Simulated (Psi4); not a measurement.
**Run report: SiH3I, single-point calculation**

SiH3I, multiplicity 3, SMILES [SiH3]I, computed with DSD-PBEP86/def2-TZVP, UKS, core potentials def2 (Psi4 1.11).

The geometry is that of the parent species in another charge or spin state. The geometry comes from this level: PBE0-D4/def2-TZVP.

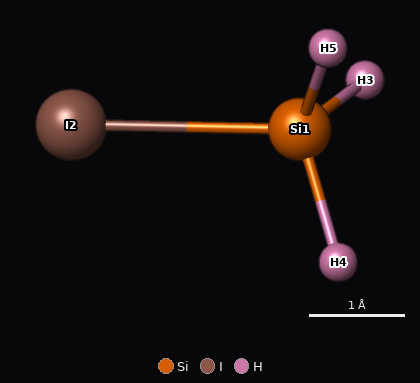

Figure 1. The structure (ball-and-stick view, seen at a tilt; atoms are numbered from 1 in the order of the input). Bond lengths as drawn: H–Si 1.48 Å and I–Si 2.44 Å.

**The input (calc.py)**
```python
import psi4

psi4.set_memory('1600 MB')
psi4.set_num_threads(1)
psi4.set_output_file('psi4.out', False)

mol = psi4.geometry("""
0 3
Si    -0.31293865     0.13095802    -0.14607583
I      3.60503053    -1.74478413     1.39423993
H     -2.16260258     0.16818563     1.95378784
H     -1.26857315    -1.42806603    -2.26464779
H      0.23338118     2.73443370    -1.01534985
units bohr
symmetry c1
no_reorient
no_com
""")

psi4.set_options({
    'basis': 'def2-TZVP',
    'reference': 'uks',
    'puream': True,
    'e_convergence': 1e-09,
    'd_convergence': 1e-08,
    'scf_type': 'pk',
    'dft_radial_points': 99,
    'dft_spherical_points': 590,
    'num_frozen_docc': 9,
    'maxiter': 100,
})

e_tot = psi4.energy('DSD-PBEP86', molecule=mol)
print(f'DSD-PBEP86 energy: {e_tot:.10f} Eh')
for k, v in sorted(psi4.core.scalar_variables().items()):
    print(f'{k:45s} {v:18.10f}')
```

Hardware: 1 thread of AMD EPYC (Zen 3), 189 GiB of memory available, shared host.

Run as:
```bash
python calc.py
```

**What the program printed**
```
Psi4 1.11 release

   => Loading Basis Set <=

    Name: DEF2-TZVP
    Role: ORBITAL
    Keyword: BASIS

    !!!  WARNING: ECP capability is in beta. Please check occupations closely.  !!!

         ---------------------------------------------------------
                                   SCF
                              UKS Reference
                        1 Threads,   1525 MiB Core
         ---------------------------------------------------------

  ==> Geometry <==

    Molecular point group: c1
    Full point group: C1

    Geometry (in Bohr), charge = 0, multiplicity = 3:

       Center              X                  Y                   Z               Mass
    ------------   -----------------  -----------------  -----------------  -----------------
         SI          -0.312938650000     0.130958020000    -0.146075830000    27.976926534650
         I            3.605030530000    -1.744784130000     1.394239930000   126.904471900000
         H           -2.162602580000     0.168185630000     1.953787840000     1.007825032230
         H           -1.268573150000    -1.428066030000    -2.264647790000     1.007825032230
         H            0.233381180000     2.734433700000    -1.015349850000     1.007825032230

  Running in c1 symmetry.

  Rotational constants: A =      2.82082  B =      0.02616  C =      0.02616 [cm^-1]
  Rotational constants: A =  84566.05523  B =    784.15958  C =    784.14816 [MHz]
  Nuclear repulsion =  103.891267759660039

  Charge       = 0
  Multiplicity = 3
  Electrons    = 42
  Nalpha       = 22
  Nbeta        = 20

  ==> Algorithm <==

  SCF Algorithm Type is PK.
  DIIS enabled.
  MOM disabled.
  Fractional occupation disabled.
  Guess Type is SAD.
  Energy threshold   = 1.00e-09
  Density threshold  = 1.00e-08
  Integral threshold = 1.00e-12

  ==> Primary Basis <==

  Basis Set: DEF2-TZVP
    Blend: DEF2-TZVP
    Number of shells: 41
    Number of basis functions: 105
    Number of Cartesian functions: 119
    Spherical Harmonics?: true
    Max angular momentum: 3

  Core potential: DEF2-TZVP
    Number of shells: 4
    Number of ECP primitives: 29
    Number of ECP core electrons: 28
    Max angular momentum: 3

  ==> DFT Potential <==

   => LibXC <=

    Version 7.1.2

   => Composite Functional: DSD-PBEP86 <=

    DSD-PBEP86 SCS Double Hybrid XC Functional (not dispersion corrected)

    Deriv               =              1
    GGA                 =           TRUE
    Meta                =          FALSE

    Exchange Hybrid     =           TRUE
    MP2 Hybrid          =           TRUE

   => Exchange Functionals <=

    0.2800     XC_GGA_X_PBE

   => Exact (HF) Exchange <=

    0.7200               HF

   => Correlation Functionals <=

    0.4400     XC_GGA_C_P86

   => MP2 Correlation <=

    MP2 SCS Hybrid      =           TRUE
    MP2 OS Alpha        =       0.510000
    MP2 SS Alpha        =       0.360000

   => LibXC Density Thresholds  <==

    XC_GGA_C_P86:  1.00E-15
    XC_GGA_X_PBE:  1.00E-15

   => Molecular Quadrature <=

    Radial Scheme          =       TREUTLER
    Pruning Scheme         =           NONE
    Nuclear Scheme         =       TREUTLER

    Blocking Scheme        =         OCTREE
    BS radius alpha        =              1
    Pruning alpha          =              1
    Radial Points          =             99
    Spherical Points       =            590
    Total Points           =         275500
    Total Blocks           =           2037
    Max Points             =            256
    Max Functions          =            104
    Weights Tolerance      =       1.00E-15

  ==> Integral Setup <==

  Using in-core PK algorithm.
   Calculation information:
      Number of atoms:                   5
      Number of AO shells:              41
      Number of primitives:             76
      Number of atomic orbitals:       119
      Number of basis functions:       105

      Integral cutoff                 1.00e-12
      Number of threads:                 1

  Performing in-core PK
  Using 30974790 doubles for integral storage.
  We computed 334292 shell quartets total.
  Whereas there are 371091 unique shell quartets.

  ==> DiskJK: Disk-Based J/K Matrices <==

    J tasked:                  Yes
    K tasked:                  Yes
    wK tasked:                  No
    Memory [MiB]:              927
    Schwarz Cutoff:          1E-12

  Cached 25.0% of DFT collocation blocks in 0.159 [GiB].

  Minimum eigenvalue in the overlap matrix is 3.3213687851E-03.
  Reciprocal condition number of the overlap matrix is 6.7295622505E-04.
    Using symmetric orthogonalization.

  ==> Pre-Iterations <==

  SCF Guess: Superposition of Atomic Densities via on-the-fly atomic UHF (no occupation information).

   -------------------------
    Irrep   Nso     Nmo
   -------------------------
     A        105     105
   -------------------------
    Total     105     105
   -------------------------

  ==> Iterations <==

                        Total Energy        Delta E     RMS |[F,P]|

   @UKS iter SAD:  -585.14146775748929   -5.85141e+02   0.00000e+00
   @UKS iter   1:  -587.80886219566651   -2.66739e+00   5.49033e-03 ADIIS/DIIS
   @UKS iter   2:  -587.90031764397929   -9.14554e-02   3.22988e-03 ADIIS/DIIS
   @UKS iter   3:  -587.93207951999045   -3.17619e-02   3.67784e-04 ADIIS/DIIS
   @UKS iter   4:  -587.93327152196719   -1.19200e-03   1.69420e-04 ADIIS/DIIS
   @UKS iter   5:  -587.93370015946584   -4.28637e-04   5.80350e-05 DIIS
   @UKS iter   6:  -587.93380337259657   -1.03213e-04   2.33625e-05 DIIS
   @UKS iter   7:  -587.93382168090966   -1.83083e-05   9.95940e-06 DIIS
   @UKS iter   8:  -587.93382539653931   -3.71563e-06   3.29552e-06 DIIS
   @UKS iter   9:  -587.93382586872212   -4.72183e-07   1.17450e-06 DIIS
   @UKS iter  10:  -587.93382592115131   -5.24292e-08   4.82113e-07 DIIS
   @UKS iter  11:  -587.93382592874798   -7.59667e-09   2.34970e-07 DIIS
   @UKS iter  12:  -587.93382593094725   -2.19927e-09   1.16611e-07 DIIS
   @UKS iter  13:  -587.93382593164733   -7.00084e-10   5.87765e-08 DIIS
   @UKS iter  14:  -587.93382593184765   -2.00316e-10   2.81303e-08 DIIS
   @UKS iter  15:  -587.93382593188289   -3.52429e-11   1.57835e-08 DIIS
   @UKS iter  16:  -587.93382593189597   -1.30740e-11   1.26534e-08 DIIS
   @UKS iter  17:  -587.93382593190734   -1.13687e-11   9.51542e-09 DIIS
  Energy and wave function converged.

  ==> Post-Iterations <==

   Electrons on quadrature grid:
      Nalpha   =   22.0000000174 ; deviation = 1.744e-08
      Nbeta    =   19.9999999982 ; deviation = -1.784e-09
      Ntotal   =   42.0000000157 ; deviation = 1.566e-08

   @Spin Contamination Metric:   1.175476060E-02
   @S^2 Expected:                2.000000000E+00
   @S^2 Observed:                2.011754761E+00
   @S   Expected:                1.000000000E+00
   @S   Observed:                1.000000000E+00

    Orbital Energies [Eh]
    ---------------------

    Alpha Occupied:

       1A    -67.811431     2A     -7.496412     3A     -5.810395
       4A     -5.415667     5A     -5.399139     6A     -5.394638
       7A     -4.004865     8A     -3.997320     9A     -3.997089
      10A     -2.232721    11A     -2.228333    12A     -2.224527
      13A     -2.212484    14A     -2.211401    15A     -0.923410
      16A     -0.664696    17A     -0.479547    18A     -0.466609
      19A     -0.452272    20A     -0.424659    21A     -0.394065
      22A     -0.142855

    Alpha Virtual:

      23A      0.092864    24A      0.096750    25A      0.101495
      26A      0.169551    27A      0.179924    28A      0.186496
      29A      0.193729    30A      0.211058    31A      0.220618
      32A      0.239775    33A      0.245257    34A      0.265268
      35A      0.269877    36A      0.310857    37A      0.392974
      38A      0.395974    39A      0.410264    40A      0.442180
      41A      0.458709    42A      0.484620    43A      0.591845
      44A      0.669328    45A      0.671183    46A      0.724341
      47A      0.894859    48A      0.912290    49A      0.942278
      50A      0.944145    51A      0.950621    52A      0.965171
      53A      0.974413    54A      1.033881    55A      1.138482
      56A      1.146035    57A      1.182598    58A      1.184724
      59A      1.197426    60A      1.200569    61A      1.206139
      62A      1.218673    63A      1.221005    64A      1.247671
      65A      1.330560    66A      1.451392    67A      1.461591
      68A      1.466951    69A      1.493329    70A      1.500737
      71A      1.508430    72A      1.522831    73A      1.574537
      74A      1.592260    75A      1.595181    76A      1.970332
      77A      2.029318    78A      2.032599    79A      2.156364
      80A      2.161332    81A      2.193962    82A      2.236657
      83A      2.487042    84A      2.532956    85A      2.538306
      86A      2.797769    87A      3.034362    88A      3.039318
      89A      3.247750    90A      3.247979    91A      3.281019
      92A      3.281342    93A      3.375835    94A      3.393953
      95A      3.482696    96A      4.486661    97A      6.562817
      98A      6.563849    99A      6.676442   100A     10.862538
     101A     34.871107   102A     34.882221   103A     35.016790
     104A     43.149356   105A    118.461096

    Beta Occupied:

       1A    -67.806222     2A     -7.487433     3A     -5.802896
       4A     -5.397223     5A     -5.394862     6A     -5.391818
       7A     -3.993432     8A     -3.993146     9A     -3.989983
      10A     -2.219511    11A     -2.218370    12A     -2.214851
      13A     -2.209165    14A     -2.208927    15A     -0.842215
      16A     -0.627059    17A     -0.442143    18A     -0.433368
      19A     -0.419427    20A     -0.375695

    Beta Virtual:

      21A     -0.145524    22A      0.062408    23A      0.111410
      24A      0.114439    25A      0.116536    26A      0.198252
      27A      0.203676    28A      0.208203    29A      0.210159
      30A      0.239969    31A      0.245512    32A      0.257630
      33A      0.259179    34A      0.300144    35A      0.300616
      36A      0.333237    37A      0.404728    38A      0.405388
      39A      0.435099    40A      0.481344    41A      0.484631
      42A      0.516141    43A      0.609437    44A      0.683400
      45A      0.683468    46A      0.752154    47A      0.926995
      48A      0.928061    49A      0.970020    50A      0.979496
      51A      0.984739    52A      0.990944    53A      0.991501
      54A      1.039799    55A      1.163114    56A      1.164134
      57A      1.196447    58A      1.197286    59A      1.212684
      60A      1.212953    61A      1.221297    62A      1.235701
      63A      1.259377    64A      1.261758    65A      1.346081
      66A      1.487536    67A      1.488074    68A      1.489863
      69A      1.518528    70A      1.519381    71A      1.529376
      72A      1.535216    73A      1.605143    74A      1.606024
      75A      1.606052    76A      1.982917    77A      2.031764
      78A      2.033868    79A      2.164572    80A      2.167370
      81A      2.206409    82A      2.242140    83A      2.492121
      84A      2.536377    85A      2.539234    86A      2.800967
      87A      3.037774    88A      3.040837    89A      3.255685
      90A      3.255915    91A      3.287152    92A      3.287191
      93A      3.385624    94A      3.397494    95A      3.489730
      96A      4.501711    97A      6.567757    98A      6.568798
      99A      6.691254   100A     10.872080   101A     34.882510
     102A     34.884028   103A     35.019034   104A     43.153823
     105A    118.461672

    Final Occupation by Irrep:
              A
    DOCC [    20 ]
    SOCC [     2 ]
    NA   [    22 ]
    NB   [    20 ]

  @UKS Final Energy:  -587.93382593190734

   => Energetics <=

    Nuclear Repulsion Energy =            103.8912677596600389
    One-Electron Energy =               -1126.8648882126726676
    Two-Electron Energy =                 447.7250819779499693
    DFT Exchange-Correlation Energy =     -12.6852874568447351
    Empirical Dispersion Energy =           0.0000000000000000
    VV10 Nonlocal Energy =                  0.0000000000000000
    Total Energy =                       -587.9338259319073359

  UHF NO Occupations:
  HONO-2 :   20  A 1.9975780
  HONO-1 :   21  A 1.0000000
  HONO-0 :   22  A 1.0000000
  LUNO+0 :   23  A 0.0024220
  LUNO+1 :   24  A 0.0017135
  LUNO+2 :   25  A 0.0008377
  LUNO+3 :   26  A 0.0004634

Computation Completed

Properties will be evaluated at   0.000000,   0.000000,   0.000000 [a0]

Properties computed using the SCF density matrix

 Multipole Moments:

 ------------------------------------------------------------------------------------
     Multipole            Electronic (a.u.)      Nuclear  (a.u.)        Total (a.u.)
 ------------------------------------------------------------------------------------

 L = 1.  Multiply by 2.5417464519 to convert [e a0] to [Debye]
 Dipole X            :        -81.9436548           82.5468276            0.6031728
 Dipole Y            :         40.0264903          -40.3116377           -0.2851474
 Dipole Z            :        -31.2651550           31.4847268            0.2195718
 Magnitude           :                                                    0.7023804

 ------------------------------------------------------------------------------------

	total time  =         76 seconds =       1.27 minutes

   => Loading Basis Set <=

    Name: (DEF2-TZVP AUX)
    Role: RIFIT
    Keyword: DF_BASIS_MP2

	 --------------------------------------------------------
	                          DF-MP2
	      2nd-Order Density-Fitted Moller-Plesset Theory
	              UMP2 Wavefunction,   1 Threads

	 --------------------------------------------------------

	 --------------------------------------------------------
	                 NBF =   105, NAUX =   342
	 --------------------------------------------------------
	   CLASS    FOCC     OCC    AOCC    AVIR     VIR    FVIR
	   ALPHA       9      22      13      83      83       0
	    BETA       9      20      11      85      85       0
	 --------------------------------------------------------

	-----------------------------------------------------------
	 ==================> DF-MP2 Energies <====================
	-----------------------------------------------------------
	 Reference Energy          =    -587.9338259319073359 [Eh]
	 Singles Energy            =      -0.0000000000000000 [Eh]
	 Same-Spin Energy          =      -0.2176670903808720 [Eh]
	 Opposite-Spin Energy      =      -0.4454979490737487 [Eh]
	 Correlation Energy        =      -0.6631650394546207 [Eh]
	 Total Energy              =    -588.5969909713619472 [Eh]
	-----------------------------------------------------------
	 ================> DF-SCS-MP2 Energies <==================
	-----------------------------------------------------------
	 SCS Same-Spin Scale       =       0.3600000000000000 [-]
	 SCS Opposite-Spin Scale   =       0.5100000000000000 [-]
	 SCS Same-Spin Energy      =      -0.0783601525371139 [Eh]
	 SCS Opposite-Spin Energy  =      -0.2272039540276119 [Eh]
	 SCS Correlation Energy    =      -0.6071532356821224 [Eh]
	 SCS Total Energy          =    -588.5409791675895121 [Eh]
	-----------------------------------------------------------

    DSD-PBEP86 Energy Summary
    -------------------------
    DFT Reference Energy                  =  -587.9338259319073359
    Scaled MP2 Correlation                =    -0.3055641065647258
    @Final double-hybrid DFT total energy =  -588.2393900384720382

	total time  =          1 seconds =       0.02 minutes
```

**Standard output**
```
DSD-PBEP86 energy: -588.2393900385 Eh
CURRENT ENERGY                                   -588.2393900385
CURRENT REFERENCE ENERGY                         -587.9338259319
DD SOLVATION ENERGY                                 0.0000000000
DFT FUNCTIONAL TOTAL ENERGY                      -587.9338259319
DFT TOTAL ENERGY                                 -588.2393900385
DFT VV10 ENERGY                                     0.0000000000
DFT XC ENERGY                                     -12.6852874568
DOUBLE-HYBRID CORRECTION ENERGY                    -0.3055641066
DSD-PBEP86 DOUBLE-HYBRID CORRECTION ENERGY         -0.3055641066
DSD-PBEP86 TOTAL ENERGY                          -588.2393900385
GRID ELECTRONS ALPHA                               22.0000000174
GRID ELECTRONS BETA                                19.9999999982
GRID ELECTRONS TOTAL                               42.0000000157
NUCLEAR REPULSION ENERGY                          103.8912677597
ONE-ELECTRON ENERGY                             -1126.8648882127
PCM POLARIZATION ENERGY                             0.0000000000
PE ENERGY                                           0.0000000000
SCF ITERATION ENERGY                             -587.9338259319
SCF ITERATIONS                                     17.0000000000
SCF TOTAL ENERGY                                 -587.9338259319
TWO-ELECTRON ENERGY                               447.7250819779
XC GRID RADIAL POINTS                              99.0000000000
XC GRID SPHERICAL POINTS                          590.0000000000
XC GRID TOTAL POINTS                           275500.0000000000
```

**Key numbers**

| quantity | value |
| --- | --- |
| outcome | converged |
| total energy | −588.239390 hartree |
| SCF energy | −587.933826 hartree |
| basis functions | 105 |
| ⟨S²⟩ | 2.012 |
| wall time | 81 s |
| peak memory | 0.63 GiB |
